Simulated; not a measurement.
# Geometry relaxation of SiNH3Cl

System: SiNH3Cl, multiplicity 2.
Method: wB97X-V/def2-SVP, UKS.

Figures and captions count atoms from 1; the log counts them from 0 in places.

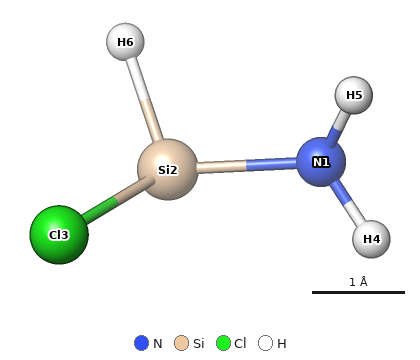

*The starting structure (ball-and-stick view, seen at a tilt; atoms are numbered from 1 in the order of the input).*

Key numbers:

- outcome: converged
- total energy: −805.857031 hartree
- basis functions: 65
- largest force: 0.004 eV/Å
- ⟨S²⟩: 0.752
- SCF solution under orbital rotations: stable
- dipole moment: 2.79 D
- hardware: 1 thread of AMD EPYC (Zen 5), 176 GiB of memory available, shared host
- wall time: 66 s
- peak memory: 0.27 GiB

Input file:
```yaml
crystal:
  periodic: [false, false, false]
  atoms:
    - {symbol: "N", position_ang: [-0.500400, 1.640400, -0.476600]}
    - {symbol: Si, position_ang: [-0.088700, 0.024400, -0.834700]}
    - {symbol: Cl, position_ang: [-1.669600, -1.135800, -1.538400]}
    - {symbol: H, position_ang: [-1.066800, 1.857300, 0.327900]}
    - {symbol: H, position_ang: [-0.657600, 2.302300, -1.220500]}
    - {symbol: H, position_ang: [0.889100, 0.060000, -1.948200]}
basis:
  gaussian:
    orbitals: def2-SVP
magnetization:
  spin_polarized: true
  initial_magnetization: 1
hamiltonian:
  xc: {name: wB97X-V}
relax: {}
```

Launched with:
```bash
dft run in.yaml --threads 1 --pin off --max-ram 3480MiB --events-out events.jsonl --progress --plain --runs-dir runs
```

Output:
```
The last accepted step is kept in runs//last_step.txt (removed where the run ends without a failure and the disk answers)
Functional definition: wB97X-V
  name "wB97X-V"
  parameter omega = 0.3/bohr
  parameter cx = 0.167
  parameter cx1 = 0.603
  parameter cx2 = 1.194
  parameter css0 = 0.556
  parameter css1 = -0.257
  parameter cos0 = 1.219
  parameter cos1 = -1.850
  parameter b = 6.0
  parameter c = 0.01
  exchange = spin_sum(e_x_unif_sr(omega)*poly(b97_u_x, 1 - cx, cx1, cx2)) + cx*exact_x_sr(omega) + exact_x_lr(omega)
  correlation = spin_sum(e_c_pw_same_spin*poly(b97_u_same, css0, css1))
      + integral(e_c_pw_opposite_spin*poly(b97_u_opposite, cos0, cos1)) + vv10(b, c)
667 factors; integrals over basis functions are off by at most 2.3e-4 eV
231 factors; integrals over basis functions are off by at most 4.9e-7 eV
mean field evaluation 1: about -21925.1360 eV, gradient 2.8e1 eV
mean field evaluation 2: about -21925.6763 eV, gradient 2.6e1 eV
mean field evaluation 4: about -21928.4303 eV, gradient 7.2e-1 eV
mean field evaluation 8: about -21928.4424 eV, gradient 2.2e-2 eV
mean field evaluation 16: about -21928.4424 eV, gradient 5.6e-5 eV
mean field -21928.44236904 eV, -805.8553934300 hartree, gradient 5.6e-5 eV, S^2 0.751410; 0 other end points of the search recorded, 0 dependent functions left out
the calculation of the forces begins
reference -21928.44236823 eV, -805.8553934005 hartree; 21, 20 occupied and 44, 45 virtual orbitals, 667 factors
relax step   1: F+E_penalty+E_count = -21928.44236904 eV  Δ(F+E_penalty+E_count) = +0.000e0 eV  max|allowed force component| = 3.343e-1 eV/Å  Δτ_max = 0.0000 Å  (29 SCF iters, accepted)
these checks for a lower state are left out or cut short: starts, cluster_reference, orbital_swaps, neighbouring_geometries, increment
667 factors; integrals over basis functions are off by at most 2.3e-4 eV
231 factors; integrals over basis functions are off by at most 5.0e-7 eV
mean field -21928.46095321 eV, -805.8560763856 hartree, gradient 2.5e-5 eV, S^2 0.751438; 0 other end points of the search recorded, 0 dependent functions left out
[... from here on the field's lines of each further geometry are left out, up to the last ...]
relax step   2: F+E_penalty+E_count = -21928.46095321 eV  Δ(F+E_penalty+E_count) = -1.858e-2 eV  max|allowed force component| = 2.182e-1 eV/Å  Δτ_max = 0.0907 Å  (33 SCF iters, accepted)
relax step   3: F+E_penalty+E_count = -21928.46719596 eV  Δ(F+E_penalty+E_count) = -6.243e-3 eV  max|allowed force component| = 1.993e-1 eV/Å  Δτ_max = 0.0365 Å  (29 SCF iters, accepted)
relax step   4: F+E_penalty+E_count = -21928.47306251 eV  Δ(F+E_penalty+E_count) = -5.867e-3 eV  max|allowed force component| = 3.444e-1 eV/Å  Δτ_max = 0.0898 Å  (32 SCF iters, accepted)
relax step   5: F+E_penalty+E_count = -21928.48281582 eV  Δ(F+E_penalty+E_count) = -9.753e-3 eV  max|allowed force component| = 1.133e-1 eV/Å  Δτ_max = 0.1195 Å  (32 SCF iters, accepted)
relax step   6: F+E_penalty+E_count = -21928.48292021 eV  Δ(F+E_penalty+E_count) = -1.044e-4 eV  max|allowed force component| = 1.486e-1 eV/Å  Δτ_max = 0.0501 Å  (30 SCF iters, accepted)
relax step   7: F+E_penalty+E_count = -21928.48249710 eV  Δ(F+E_penalty+E_count) = +4.231e-4 eV  max|allowed force component| = 5.133e-1 eV/Å  Δτ_max = 0.0660 Å  (30 SCF iters, rejected (line search))
relax step   8: F+E_penalty+E_count = -21928.48532241 eV  Δ(F+E_penalty+E_count) = -2.402e-3 eV  max|allowed force component| = 7.032e-2 eV/Å  Δτ_max = 0.0283 Å  (29 SCF iters, accepted)
relax step   9: F+E_penalty+E_count = -21928.48585139 eV  Δ(F+E_penalty+E_count) = -5.290e-4 eV  max|allowed force component| = 1.118e-1 eV/Å  Δτ_max = 0.0296 Å  (29 SCF iters, accepted)
relax step  10: F+E_penalty+E_count = -21928.48627281 eV  Δ(F+E_penalty+E_count) = -4.214e-4 eV  max|allowed force component| = 7.715e-2 eV/Å  Δτ_max = 0.0187 Å  (31 SCF iters, accepted)
relax step  11: F+E_penalty+E_count = -21928.48671257 eV  Δ(F+E_penalty+E_count) = -4.398e-4 eV  max|allowed force component| = 5.054e-3 eV/Å  Δτ_max = 0.0336 Å  (29 SCF iters, accepted)
relax step  12: F+E_penalty+E_count = -21928.48686291 eV  Δ(F+E_penalty+E_count) = -1.503e-4 eV  max|allowed force component| = 3.137e-2 eV/Å  Δτ_max = 0.0305 Å  (30 SCF iters, accepted)
relax step  13: F+E_penalty+E_count = -21928.48689757 eV  Δ(F+E_penalty+E_count) = -3.466e-5 eV  max|allowed force component| = 1.631e-2 eV/Å  Δτ_max = 0.0132 Å  (29 SCF iters, accepted)
relax step  14: F+E_penalty+E_count = -21928.48689803 eV  Δ(F+E_penalty+E_count) = -4.589e-7 eV  max|allowed force component| = 1.390e-2 eV/Å  Δτ_max = 0.0085 Å  (28 SCF iters, accepted)
the calculation of the forces begins
reference -21928.48691666 eV, -805.8570305252 hartree; 21, 20 occupied and 44, 45 virtual orbitals, 667 factors
relax step  15: F+E_penalty+E_count = -21928.48691753 eV  Δ(F+E_penalty+E_count) = -1.950e-5 eV  max|allowed force component| = 3.808e-3 eV/Å  Δτ_max = 0.0015 Å  (24 SCF iters, accepted)
667 factors; integrals over basis functions are off by at most 3.2e-4 eV
231 factors; integrals over basis functions are off by at most 5.2e-7 eV
mean field evaluation 96: about -21928.4869 eV, gradient 5.9e-5 eV
```

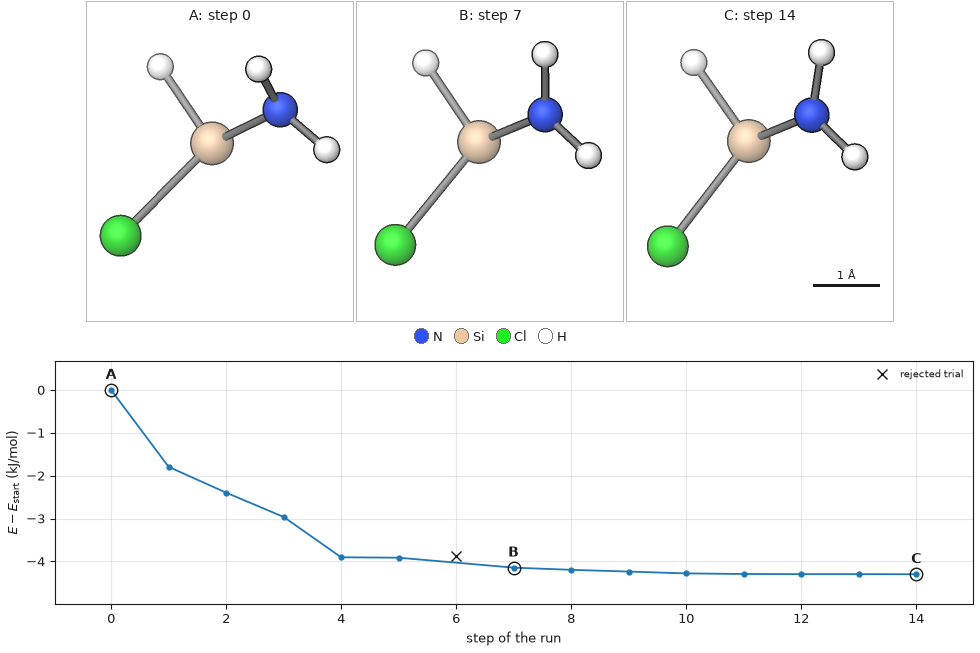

*Frames of the relaxation (ball-and-stick view, seen at a tilt) above the curves, on which the letters mark them (the first geometry is step 0 here and step 1 in the log).*

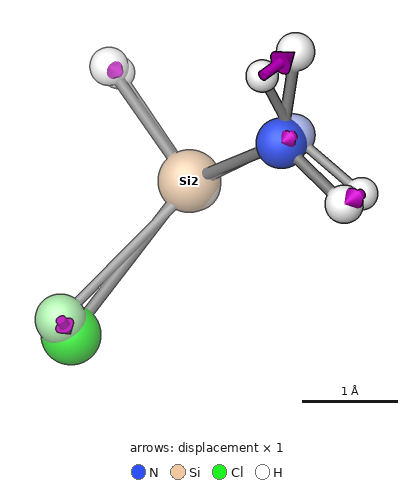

*Start (faint) and end (solid) with the displacements as pink arrows, at true length (ball-and-stick view, seen at a tilt). The two geometries are laid on each other by the best rigid fit.*

H5 moves most after the best rigid fit: 0.53 Å. By element the largest moves are H 0.53 Å, Cl 0.25 Å, N 0.20 Å, Si 0.06 Å. Among the contacts that change: Si2–H6 1.482 → 1.497 Å, N1–Si2 1.706 → 1.720 Å, N1–H4 1.008 → 1.015 Å, Si2–Cl3 2.083 → 2.088 Å. Among the angles that change: N1–Si2–Cl3 114.5° → 110.6°, Cl3–Si2–H6 105.1° → 109.0°, Si2–N1–H4 120.5° → 123.5°. Over 14 geometry steps the energy falls by 4.30 kJ/mol. Largest force component: 0.33 eV/Å at the start, 0.0038 eV/Å at the end. The line search rejected the trial step at point 6 (counted from 0) and went back. (Atoms are counted from 1 in the order of the input.)

```
mean field -21928.48691753 eV, -805.8570305569 hartree, gradient 5.9e-5 eV, S^2 0.752323; 1 other end points of the search recorded, 0 dependent functions left out
the calculation of the forces begins
reference -21928.48691666 eV, -805.8570305252 hartree; 21, 20 occupied and 44, 45 virtual orbitals, 667 factors
Total energy: -21928.48691666 eV, -805.8570305252 hartree
Atom 0 at    -0.663178     1.604976    -0.579179 Å, force    -0.001218     0.003428     0.000965 eV/Å
Atom 1 at    -0.070277     0.022128    -0.895386 Å, force     0.000859    -0.003808    -0.001768 eV/Å
Atom 2 at    -1.644733    -1.280229    -1.325152 Å, force     0.000238     0.000570     0.000455 eV/Å
Atom 3 at    -1.302960     1.822646     0.177579 Å, force     0.000741    -0.000545    -0.000771 eV/Å
Atom 4 at    -0.213555     2.430572    -0.961872 Å, force    -0.000578     0.000340     0.000227 eV/Å
Atom 5 at     0.800703     0.148507    -2.106490 Å, force    -0.000041     0.000015     0.000893 eV/Å
Dipole moment:     0.172624     0.527078     0.172118 e Å
```

Trajectory as extended XYZ (Å, eV, eV/Å), 15 frames, from step=1 to step=15:
```
6
Properties=species:S:1:pos:R:3:forces:R:3 step=1 energy=-21928.44237
N    -0.5004    1.6404   -0.4766    0.0660  -0.0254   0.1799
Si   -0.0887    0.0244   -0.8347    0.0975  -0.2464  -0.0907
Cl   -1.6696   -1.1358   -1.5384   -0.1501  -0.1469   0.0270
H    -1.0668    1.8573    0.3279   -0.2201   0.1003   0.3022
H    -0.6576    2.3023   -1.2205    0.0242   0.3343  -0.3117
H     0.8891    0.0600   -1.9482    0.1825  -0.0159  -0.1066
6
Properties=species:S:1:pos:R:3:forces:R:3 step=2 energy=-21928.46095
N    -0.5123    1.6402   -0.4708   -0.0950   0.1743  -0.2151
Si   -0.0966    0.0268   -0.8715    0.0948  -0.2182   0.1507
Cl   -1.6877   -1.1838   -1.4949    0.0284   0.0467  -0.0195
H    -1.1186    1.8436    0.3171   -0.0237   0.0167   0.0055
H    -0.5861    2.3530   -1.1974    0.0547  -0.0520   0.1540
H     0.9073    0.0688   -1.9729   -0.0592   0.0325  -0.0756
6
Properties=species:S:1:pos:R:3:forces:R:3 step=3 energy=-21928.46720
N    -0.5216    1.6363   -0.4714   -0.0753   0.1354  -0.1953
Si   -0.0901    0.0221   -0.8654    0.0416  -0.0846   0.0595
Cl   -1.6815   -1.1903   -1.4845    0.0204   0.0229   0.0048
H    -1.1409    1.8420    0.3075    0.0202   0.0112  -0.0516
H    -0.5526    2.3640   -1.1880    0.0412  -0.1209   0.1993
H     0.8927    0.0745   -1.9886   -0.0482   0.0360  -0.0167
6
Properties=species:S:1:pos:R:3:forces:R:3 step=4 energy=-21928.47306
N    -0.5398    1.6265   -0.4745   -0.0427   0.1962  -0.2649
Si   -0.0828    0.0140   -0.8613    0.0130   0.0893  -0.0500
Cl   -1.6722   -1.2125   -1.4542   -0.0012  -0.0023   0.0241
H    -1.1909    1.8363    0.2787    0.0824   0.0146  -0.1094
H    -0.4705    2.3872   -1.1600   -0.0170  -0.3176   0.3444
H     0.8622    0.0971   -2.0193   -0.0345   0.0198   0.0558
6
Properties=species:S:1:pos:R:3:forces:R:3 step=5 energy=-21928.48282
N    -0.5891    1.6100   -0.5048   -0.0508   0.0883  -0.0212
Si   -0.0902    0.0150   -0.8751    0.0428  -0.1133   0.0298
Cl   -1.6595   -1.2584   -1.4181   -0.0046   0.0201   0.0036
H    -1.2212    1.8504    0.2508    0.0006  -0.0178  -0.0004
H    -0.3677    2.4013   -1.1006    0.0101   0.0126   0.0121
H     0.8336    0.1302   -2.0427    0.0019   0.0101  -0.0239
6
Properties=species:S:1:pos:R:3:forces:R:3 step=6 energy=-21928.48292
N    -0.6090    1.6046   -0.5276   -0.0419  -0.0417   0.0876
Si   -0.0806    0.0079   -0.8659   -0.0666   0.0567  -0.1486
Cl   -1.6579   -1.2641   -1.4003    0.0507   0.0201   0.0514
H    -1.2367    1.8412    0.2327   -0.0127   0.0257  -0.0014
H    -0.3255    2.4102   -1.0752    0.0242  -0.0034  -0.0005
H     0.8156    0.1487   -2.0542    0.0463  -0.0574   0.0115
6
Properties=species:S:1:pos:R:3:forces:R:3 step=7 energy=-21928.48250 accepted=F
N    -0.6424    1.5989   -0.5480    0.1600   0.5133  -0.2274
Si   -0.0858    0.0132   -0.8819   -0.0182  -0.1015  -0.0226
Cl   -1.6511   -1.2865   -1.3768    0.0464   0.0437   0.0179
H    -1.2523    1.8470    0.2222   -0.0389  -0.0231   0.0324
H    -0.2731    2.4218   -1.0368   -0.1655  -0.4065   0.2268
H     0.8107    0.1542   -2.0691    0.0162  -0.0259  -0.0271
6
Properties=species:S:1:pos:R:3:forces:R:3 step=8 energy=-21928.48532
N    -0.6173    1.6042   -0.5280    0.0206   0.0703  -0.0668
Si   -0.0799    0.0142   -0.8843   -0.0133  -0.0190   0.0419
Cl   -1.6585   -1.2656   -1.3805    0.0174   0.0106  -0.0050
H    -1.2558    1.8388    0.2241    0.0051  -0.0171  -0.0024
H    -0.3078    2.4167   -1.0540   -0.0149  -0.0505   0.0452
H     0.8253    0.1403   -2.0678   -0.0149   0.0056  -0.0130
6
Properties=species:S:1:pos:R:3:forces:R:3 step=9 energy=-21928.48585
N    -0.6289    1.6034   -0.5392    0.0450   0.1118  -0.0835
Si   -0.0791    0.0144   -0.8839   -0.0130  -0.0032   0.0031
Cl   -1.6540   -1.2726   -1.3716    0.0150   0.0119   0.0049
H    -1.2640    1.8375    0.2158   -0.0030  -0.0073   0.0051
H    -0.2844    2.4217   -1.0366   -0.0405  -0.1105   0.0726
H     0.8165    0.1442   -2.0750   -0.0034  -0.0027  -0.0023
6
Properties=species:S:1:pos:R:3:forces:R:3 step=10 energy=-21928.48627
N    -0.6385    1.6034   -0.5485    0.0296   0.0771  -0.0456
Si   -0.0788    0.0157   -0.8849   -0.0081  -0.0073  -0.0089
Cl   -1.6511   -1.2759   -1.3655    0.0102   0.0076   0.0070
H    -1.2677    1.8368    0.2116   -0.0074  -0.0060   0.0053
H    -0.2707    2.4231   -1.0240   -0.0241  -0.0683   0.0418
H     0.8128    0.1455   -2.0792   -0.0002  -0.0032   0.0004
6
Properties=species:S:1:pos:R:3:forces:R:3 step=11 energy=-21928.48671
N    -0.6485    1.6042   -0.5606   -0.0022  -0.0025  -0.0051
Si   -0.0761    0.0183   -0.8895    0.0005  -0.0031   0.0038
Cl   -1.6486   -1.2783   -1.3496    0.0017   0.0033   0.0014
H    -1.2814    1.8311    0.1986   -0.0040   0.0006   0.0029
H    -0.2474    2.4262   -0.9999    0.0028   0.0028   0.0020
H     0.8081    0.1472   -2.0895    0.0012  -0.0012  -0.0050
6
Properties=species:S:1:pos:R:3:forces:R:3 step=12 energy=-21928.48686
N    -0.6576    1.6043   -0.5716    0.0195   0.0285  -0.0193
Si   -0.0720    0.0204   -0.8928   -0.0033   0.0007  -0.0004
Cl   -1.6466   -1.2785   -1.3346    0.0008  -0.0020   0.0009
H    -1.2949    1.8250    0.1862    0.0009   0.0044  -0.0014
H    -0.2267    2.4295   -0.9779   -0.0190  -0.0314   0.0216
H     0.8038    0.1480   -2.0998    0.0012  -0.0002  -0.0013
6
Properties=species:S:1:pos:R:3:forces:R:3 step=13 energy=-21928.48690
N    -0.6606    1.6052   -0.5759    0.0045   0.0122  -0.0104
Si   -0.0721    0.0215   -0.8946    0.0066  -0.0048   0.0002
Cl   -1.6451   -1.2815   -1.3293    0.0002   0.0060   0.0003
H    -1.2997    1.8242    0.1809    0.0001   0.0035   0.0008
H    -0.2179    2.4306   -0.9680   -0.0108  -0.0163   0.0093
H     0.8014    0.1486   -2.1036   -0.0006  -0.0006  -0.0003
6
Properties=species:S:1:pos:R:3:forces:R:3 step=14 energy=-21928.48690
N    -0.6642    1.6049   -0.5803   -0.0006  -0.0023   0.0069
Si   -0.0696    0.0222   -0.8943   -0.0066  -0.0019  -0.0139
Cl   -1.6441   -1.2797   -1.3254    0.0004  -0.0026   0.0048
H    -1.3029    1.8226    0.1774   -0.0020   0.0005   0.0010
H    -0.2129    2.4303   -0.9611    0.0035   0.0064  -0.0026
H     0.7996    0.1483   -2.1068    0.0053  -0.0001   0.0038
6
Properties=species:S:1:pos:R:3:forces:R:3 step=15 energy=-21928.48692
N    -0.6632    1.6050   -0.5792   -0.0012   0.0034   0.0010
Si   -0.0703    0.0221   -0.8954    0.0009  -0.0038  -0.0018
Cl   -1.6447   -1.2802   -1.3252    0.0002   0.0006   0.0005
H    -1.3030    1.8226    0.1776    0.0007  -0.0005  -0.0008
H    -0.2136    2.4306   -0.9619   -0.0006   0.0003   0.0002
H     0.8007    0.1485   -2.1065    0.0000   0.0000   0.0009
```

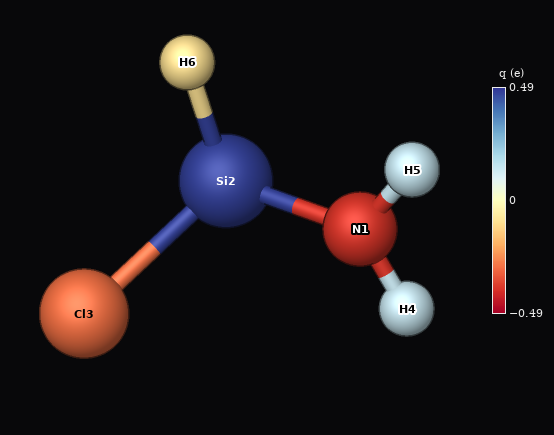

*Mulliken charges, as the colour of each atom (ball-and-stick view, seen at a tilt; atoms are numbered from 1 in the order of the input).*

By element: N −0.38, Si +0.47, Cl −0.28 and H −0.09 to +0.14 e.
